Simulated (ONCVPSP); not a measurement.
Lawrencium, optimised norm-conserving Vanderbilt (ONCV), made with ONCVPSP 4.0.1 (PBE, fully relativistic). Core [Xe] 4f14 5d10 5f14, reference 6s2 6p6 6d2 7s1. Waves: 6s+7s: rc 2.15 bohr, ncon 4, nbas 8, qcut 6.8 1/bohr, 3 projectors, debl 3.2 Ha; 6p: rc 2.15 bohr, ncon 4, nbas 7, qcut 5.7 1/bohr, 2 projectors, debl 1.3 Ha; 6d: rc 3.40 bohr, ncon 4, nbas 9, qcut 4.4 1/bohr, 2 projectors, debl 1.4 Ha. Local part: polynomial inside 1.95 bohr (lpopt 5, dvloc0 1 Ha). Core correction: Teter function, fcfact 2.5, rcfact 1.05.

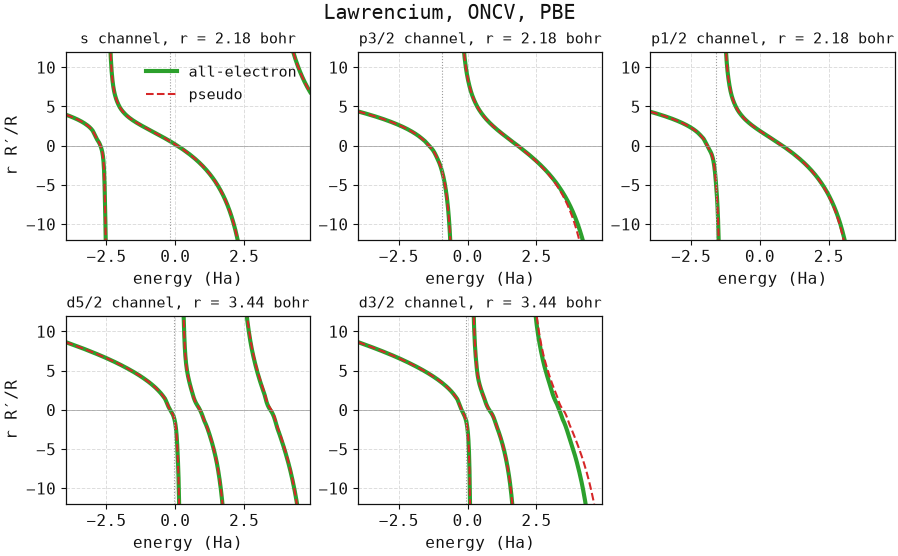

Logarithmic derivatives r R′/R at the test radius against energy, all-electron atom (solid) and pseudo-atom (dashed). Here R(r) is the radial function. The dotted line marks the reference energy of the channel.

Question: What does the plot say about ghosts?

Answer: The plot shows none: pseudo and all-electron curves have the same branches in all channels drawn. The separate test gives: no bound ghost flagged; no localised positive-energy state flagged.

Question: At which energies does the logarithmic derivative pass through zero?

Answer: s: all-electron -2.7 and 0.1 Ha, pseudo -2.7 and 0.1 Ha; p3/2: all-electron -1.4 and 1.8 Ha, pseudo -1.4 and 1.8 Ha; p1/2: all-electron -1.9 and 0.8 Ha, pseudo -1.9 and 0.8 Ha; d5/2: all-electron -0.2, 0.9 and 3.5 Ha, pseudo -0.2, 0.9 and 3.5 Ha; d3/2: all-electron -0.2, 0.8 and 3.3 Ha, pseudo -0.2, 0.8 and 3.5 Ha.

Timing: the ONCVPSP run behind this needed 11 s (wall time) on one thread (processor not recorded).
